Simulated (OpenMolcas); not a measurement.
# GeNH3: excited-state calculation (part 1 of 2)

GeNH3, SMILES [NH2][GeH], computed with CASPT2/STO-3G (OpenMolcas 26.06).

The geometry comes from this level: PBE0-D4/def2-TZVP.

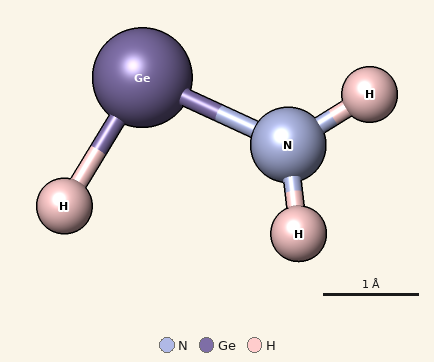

*The input geometry (ball-and-stick view, seen at a tilt). Sticks mark near contacts.*

Bond lengths as drawn: Ge–H 1.60 Å, Ge–N 1.82 Å and H–N 1.01 Å.

Summary:

- outcome: converged
- total energy: −2107.256066 hartree
- CASSCF energy: −2107.224830 hartree
- basis functions: 26
- hardware: 1 thread of Arm Neoverse V1, 24 GiB of memory available, shared host
- wall time: 2.5 s
- peak memory: 0.37 GiB

Notes:

Settings noted for this run: roots set to 2 (from default).

Input file:
```
* GeH3N CASPT2
>>> EXPORT MOLCAS_PRINT=2

&GATEWAY
  COORD
  5
  bohr
  N     -0.15892597    -1.13799307     0.18405932
  Ge     1.86856119     1.61269227     0.49095085
  H      0.34128454    -2.83836864     0.87928957
  H     -1.86138023    -1.17181917    -0.66612846
  H     -0.09505322     3.39621579    -0.96621697
  BASIS=STO-3G
  GROUP=NoSym

&SEWARD

&RASSCF
  FILEORB=$CurrDir/step2.RasOrb
  SPIN=1
  NACTEL=4 0 0
  INACTIVE=19
  RAS2=4
  CIROOT=2 2 1
  ORBLISTING=NoCore
  ORBAPPEAR=Compact

&CASPT2
  XMULTISTATE=all
  DWMS=10
  DWTYPE=2
  IPEA=0.25
  IMAGINARY=0.3
```

Run as:
```bash
export MOLCAS_MEM=1860
pymolcas step3.input > step3.log
```

What the program printed:
```
--- Start Module: gateway ---

                                              &GATEWAY

                       available to each process: 1.9 GB of memory, 1 thread

++    Symmetry information:
      ---------------------

                    Character Table for C1

                             E
                    a        1  x, y, xy, Rz, z, xz, Ry, yz, Rx, I
--

++    Basis set information:
      ----------------------

      Basis set label: N.STO-3G.........

      Electronic valence basis set:
      ------------------
      Associated Effective Charge   7.000000 au
      Associated Actual Charge      7.000000 au
      Nuclear Model: Point charge

      Shell  nPrim  nBasis  Cartesian Spherical Contaminant
         s       6       2        X
         p       3       1        X

      Basis set label: GE.STO-3G.........

      Electronic valence basis set:
      ------------------
      Associated Effective Charge  32.000000 au
      Associated Actual Charge     32.000000 au
      Nuclear Model: Point charge

      Shell  nPrim  nBasis  Cartesian Spherical Contaminant
         s      12       4        X
         p       9       3        X
         d       3       1                 X

      Basis set label: H.STO-3G.........

      Electronic valence basis set:
      ------------------
      Associated Effective Charge   1.000000 au
      Associated Actual Charge      1.000000 au
      Nuclear Model: Point charge

      Shell  nPrim  nBasis  Cartesian Spherical Contaminant
         s       3       1        X
--

++    Molecular structure info:
      -------------------------

                    ************************************************
                    **** Cartesian Coordinates / bohr, angstrom ****
                    ************************************************

     Center  Label                x              y              z                     x              y              z
        1      N1              -0.158926      -1.137993       0.184059             -0.084100      -0.602200       0.097400
        2      GE2              1.868561       1.612692       0.490951              0.988800       0.853400       0.259800
        3      H3               0.341285      -2.838369       0.879290              0.180600      -1.502000       0.465300
        4      H4              -1.861380      -1.171819      -0.666128             -0.985000      -0.620100      -0.352500
        5      H5              -0.095053       3.396216      -0.966217             -0.050300       1.797200      -0.511300

                    ***************************************
                    *    InterNuclear Distances / bohr    *
                    ***************************************

               1 N1            2 GE2           3 H3            4 H4            5 H5
    1 N1       0.000000
    2 GE2      3.430912        0.000000
    3 H3       1.903899        4.721792        0.000000
    4 H4       1.903238        4.796332        3.165033        0.000000
    5 H5       4.678276        3.026562        6.516619        4.906823        0.000000

                    *******************************************
                    *    InterNuclear Distances / angstrom    *
                    *******************************************

               1 N1            2 GE2           3 H3            4 H4            5 H5
    1 N1       0.000000
    2 GE2      1.815560        0.000000
    3 H3       1.007500        2.498665        0.000000
    4 H4       1.007150        2.538110        1.674864        0.000000
    5 H5       2.475637        1.601587        3.448446        2.596579        0.000000

                    **************************************
                    *    Valence Bond Angles / degree    *
                    **************************************
                          Atom centers                 Phi
                      3 H3       1 N1       4 H4       112.47
--

            Nuclear Potential Energy             98.83476105 au

--- Stop Module: gateway /rc=_RC_ALL_IS_WELL_ ---

--- Start Module: seward ---

                                              &SEWARD

                       available to each process: 1.9 GB of memory, 1 thread

               SEWARD will generate:
                  Multipole Moment integrals up to order  2
                  Kinetic Energy integrals
                  Nuclear Attraction integrals (point charge)
                  One-Electron Hamiltonian integrals
                  Velocity integrals
                  Orbital angular momentum around (  1.4764   1.1288   0.4190 )
                  Velocity quadrupole around (  1.4764   1.1288   0.4190 )
                  Two-Electron Repulsion integrals

                   Integrals are discarded if absolute value <: 1.00E-14
                   Integral cutoff threshold is set to       <: 1.00E-16

            Nuclear Potential Energy             98.83476105 au

      Basis set specifications :
      Symmetry species         a
      Basis functions           26

--- Stop Module: seward /rc=_RC_ALL_IS_WELL_ ---

--- Start Module: rasscf ---

                                              &RASSCF

                       available to each process: 1.9 GB of memory, 1 thread

      Header of the ONEINT file:
      --------------------------

      OrdInt status: non-squared

      Cartesian coordinates in angstrom:
      -----------------------------------------------------
      No.  Label        X            Y            Z
      -----------------------------------------------------
       1   N1        -0.08410000  -0.60220000   0.09740000
       2   GE2        0.98880000   0.85340000   0.25980000
       3   H3         0.18060000  -1.50200000   0.46530000
       4   H4        -0.98500000  -0.62010000  -0.35250000
       5   H5        -0.05030000   1.79720000  -0.51130000
      -----------------------------------------------------
      Nuclear repulsion energy =   98.83476105

++    Wave function specifications:
      -----------------------------

      Number of closed shell electrons          38
      Number of electrons in active shells       4
      Max number of holes in RAS1 space          0
      Max nr of electrons in RAS3 space          0
      Number of inactive orbitals               19
      Number of active orbitals                  4
      Number of secondary orbitals               3
      Spin quantum number                      0.0
      State symmetry                             1
--

++    Orbital specifications:
      -----------------------

      Symmetry species                           1
                                                 a
      Frozen orbitals                            0
      Inactive orbitals                         19
      Active orbitals                            4
      RAS1 orbitals                              0
      RAS2 orbitals                              4
      RAS3 orbitals                              0
      Secondary orbitals                         3
      Deleted orbitals                           0
      Number of basis functions                 26
--

++    CI expansion specifications:
      ----------------------------

      Number of CSFs                            20
      Number of spin combinations               21
      Number of determinants                    36
      Number of root(s) required                 2
      Root chosen for geometry opt.              2
      CI roots used                              1     2
      weights                                0.500 0.500
      highest root included in the CI            2
      max. size of the explicit Hamiltonian     20
--

++    Optimization specifications:
      ----------------------------

      RASSCF algorithm: Conventional
      Maximum number of macro iterations       200
      Maximum number of SX iterations          100
      Threshold for RASSCF energy            1.000E-08
      Threshold for max MO rotation          1.000E-01
      Threshold for max BLB element          1.000E-04
      Level shift parameter                  5.000E-01
      Make Quasi-Newton update
--

      The MO-coefficients are taken from the file:
      step2.RasOrb
      Title: RASSCF average (pseudo-natural) orbitals

      Total molecular charge    0.00

      ************************************************************************************************************************
      *                                            Wave function control section                                             *
      ************************************************************************************************************************

                                         RASSCF iterations: Energy and convergence statistics
                                         ----------------------------------------------------

          iter iter root      energy       change     param      element    value   shift minimum  type update hh:mm:ss
 Nr of preliminary CI iterations:   1
      Total energies have been shifted. Add                -2000.00 au
        1   1   17    0  -107.13397836    0.00E+00   5.36E-02   16  21 1  2.04E-02*  0.20   0.00    SX    NO    0:00:00
        2   1   12    0  -107.13869705   -4.72E-03* -3.73E-02   16  21 1  1.34E-02*  0.18   0.00    SX    NO    0:00:00
        3   1    9    0  -107.14046432   -1.77E-03*  2.56E-02   16  21 1  9.12E-03*  0.18   0.00    SX    NO    0:00:00
        4   1    8    0  -107.14129145   -8.27E-04*  1.78E-02   16  21 1  6.36E-03*  0.18   0.00    SX    NO    0:00:00
        5   1    8    0  -107.14170266   -4.11E-04*  2.42E-02   16  21 1  4.50E-03*  0.18   2.50    LS   YES    0:00:00
        6   1    8    0  -107.14203504   -3.32E-04*  1.57E-02   16  21 1  1.89E-03*  0.18   1.69    LS   YES    0:00:00
        7   1    7    0  -107.14210344   -6.84E-05* -7.82E-03   12  21 1 -1.64E-03*  0.18   1.07    QN   YES    0:00:00
        8   1    7    0  -107.14212785   -2.44E-05* -1.13E-02   12  21 1 -1.13E-03*  0.18   2.50    LS   YES    0:00:00
        9   1    7    0  -107.14214375   -1.59E-05*  2.82E-03   20  24 1 -5.72E-04*  0.18   1.19    QN   YES    0:00:00
       10   1    6    0  -107.14214772   -3.97E-06* -1.36E-03   13  21 1 -2.30E-04*  0.18   1.33    QN   YES    0:00:00
       11   1    6    0  -107.14214863   -9.08E-07* -9.01E-04   13  21 1 -8.37E-05   0.18   1.37    QN   YES    0:00:00
       12   1    6    0  -107.14214884   -2.06E-07* -4.15E-04   16  22 1  7.63E-05   0.18   1.32    QN   YES    0:00:00
       13   1    5    0  -107.14214888   -4.40E-08* -1.72E-04   16  22 1  3.10E-05   0.18   1.46    QN   YES    0:00:00
       14   1    5    0  -107.14214889   -1.43E-08*  1.30E-04   16  21 1 -1.63E-05   0.18   1.44    QN   YES    0:00:00
       15   1    5    0  -107.14214890   -4.75E-09  -9.15E-05   16  22 1 -1.70E-05   0.18   1.48    QN   YES    0:00:00
      Convergence after 15 iterations
       16   1    5    0  -107.14214890   -1.62E-09  -9.15E-05   16  22 1 -1.13E-05   0.18   1.48    QN   YES    0:00:00

      ************************************************************************************************************************
                                                      Wave function printout:
                       occupation of active orbitals, and spin coupling of open shells (u,d: Spin up or down)
      ************************************************************************************************************************

      Note: transformation to natural orbitals
      has been made, which may change the order of the CSFs.

      printout of CI-coefficients larger than  0.05 for root  1
      energy=   -2107.224830
      conf/sym  1111     Coeff  Weight
             1  2200  -0.98384 0.96794
             6  2020   0.08730 0.00762
             8  2002   0.07538 0.00568
             9  ud20  -0.06724 0.00452
            11  ud02   0.07984 0.00637
            12  0220   0.05496 0.00302
            14  0202   0.05929 0.00352

      printout of CI-coefficients larger than  0.05 for root  2
      energy=   -2107.059468
      conf/sym  1111     Coeff  Weight
             3  2u0d   0.98095 0.96226
            10  udud   0.15547 0.02417
            15  uudd   0.06523 0.00426
            18  0u2d   0.07817 0.00611

      Natural orbitals and occupation numbers for root  1
      sym 1:   1.975602   1.961594   0.031062   0.031742

      Natural orbitals and occupation numbers for root  2
      sym 1:   1.956031   1.000336   0.043635   0.999998

      ************************************************************************************************************************
      *                                                    Final results                                                     *
      ************************************************************************************************************************

++    Final optimization conditions:
      ------------------------------

      Average CI energy                           -2107.14214890
      RASSCF energy for state  2                  -2107.05946806
      Super-CI energy                                -0.00000000
      RASSCF energy change                           -0.00000000
      Max change in MO coefficients               9.146E-05
      Max non-diagonal density matrix element    -9.146E-05
      Maximum BLB matrix element                 -1.131E-05
      (orbital pair  16,  22 in symmetry   1)
      Norm of electronic gradient            3.437E-02
--

      Final state energy(ies):
      ------------------------

::    RASSCF root number  1 Total energy:  -2107.22482974
::    RASSCF root number  2 Total energy:  -2107.05946806

++    Molecular orbitals:
      -------------------

      Pseudonatural active orbitals and approximate occupation numbers

      MOLECULAR ORBITALS FOR SYMMETRY SPECIES 1: a

      INDEX  ENERGY  OCCUPATION COEFFICIENTS ...
          1 -400.4493    2.0000
                 6 GE2    1s     ( 0.9937)
          2  -50.2970    2.0000
                 6 GE2    1s     (-0.4425)   7 GE2    2s     ( 1.0619)
          3  -45.3607    2.0000
                10 GE2    2px    (-0.4357)  13 GE2    2py    ( 0.2250)  16 GE2    2pz    ( 0.8626)
          4  -45.3598    2.0000
                10 GE2    2px    (-0.1568)  13 GE2    2py    ( 0.9257)  16 GE2    2pz    (-0.3207)
          5  -45.3594    2.0000
                10 GE2    2px    ( 0.8775)  13 GE2    2py    ( 0.2772)  16 GE2    2pz    ( 0.3710)
          6  -15.2209    2.0000
                 1 N1     1s     ( 0.9933)
          7   -6.3961    2.0000
                 6 GE2    1s     ( 0.1625)   7 GE2    2s     (-0.4707)   9 GE2    4s     ( 1.0578)
          8   -4.4367    2.0000
                10 GE2    2px    ( 0.1235)  12 GE2    4px    (-0.3433)  13 GE2    2py    (-0.3242)  15 GE2    4py    ( 0.9012)
                16 GE2    2pz    ( 0.1467)  18 GE2    4pz    (-0.4079)
          9   -4.4363    2.0000
                10 GE2    2px    ( 0.1655)  12 GE2    4px    (-0.4603)  15 GE2    4py    ( 0.2374)  16 GE2    2pz    (-0.3279)
                18 GE2    4pz    ( 0.9117)
         10   -4.4339    2.0000
                10 GE2    2px    (-0.3151)  12 GE2    4px    ( 0.8762)  13 GE2    2py    (-0.1718)  15 GE2    4py    ( 0.4778)
                16 GE2    2pz    (-0.1144)  18 GE2    4pz    ( 0.3180)
         11   -1.0235    2.0000
                 1 N1     1s     (-0.2254)   2 N1     2s     ( 0.7662)  24 H3     1s     ( 0.1833)  25 H4     1s     ( 0.1851)

         12   -0.5843    2.0000
                 3 N1     2px    ( 0.3042)   5 N1     2pz    ( 0.1766)  20 GE2    3d1-   (-0.2361)  21 GE2    3d0    (-0.2108)
                22 GE2    3d1+   (-0.2100)  23 GE2    3d2+   (-0.7052)  24 H3     1s     ( 0.1911)  25 H4     1s     (-0.2705)

         13   -0.5821    2.0000
                 3 N1     2px    (-0.1197)   4 N1     2py    (-0.3306)   8 GE2    3s     (-0.1388)  19 GE2    3d2-   (-0.7545)
                20 GE2    3d1-   (-0.2358)  21 GE2    3d0    ( 0.3378)  22 GE2    3d1+   (-0.1037)  24 H3     1s     ( 0.1890)
```
